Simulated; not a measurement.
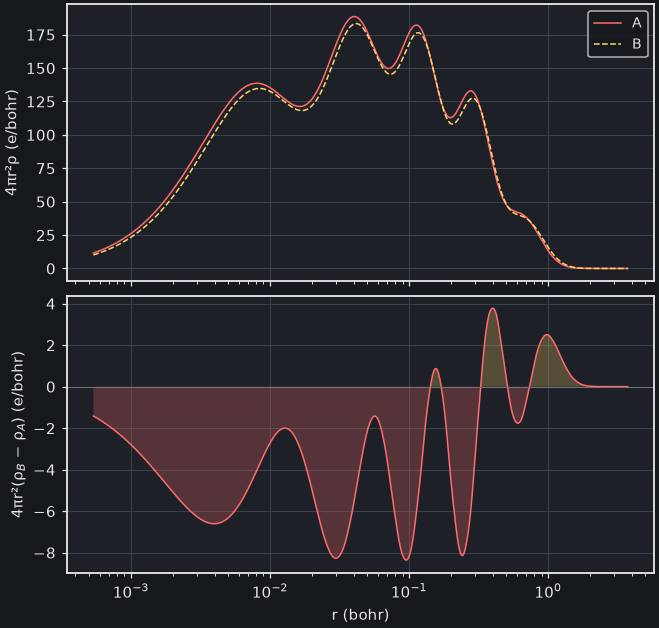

Two nuclei with the same 78 electrons, [Xe] 4f14 5d10, were computed: Am¹⁷⁺; Np¹⁵⁺. Level of theory: scalar-relativistic Kohn-Sham, LDA (Slater exchange, VWN5 correlation), spin-polarised, spherical densities, finite nucleus. Computed with the in-house radial solver.

The plot shows both radial densities and the radial density of run B less that of run A; on the logarithmic r axis, areas aren't charges.

**Assign A and B and describe the change of the density.**

A is Am¹⁷⁺; B is Np¹⁵⁺. B holds 1.7 electrons more than A where the difference is positive (most at r = 0.40 bohr) and 1.7 electrons fewer where it is negative (most at r = 0.095 bohr), with no net change. The larger nuclear charge draws every shell in.

Run times: of two timed runs behind this, the shorter needed 11 s of wall time and the longer 14 s, on one thread (processor not recorded).
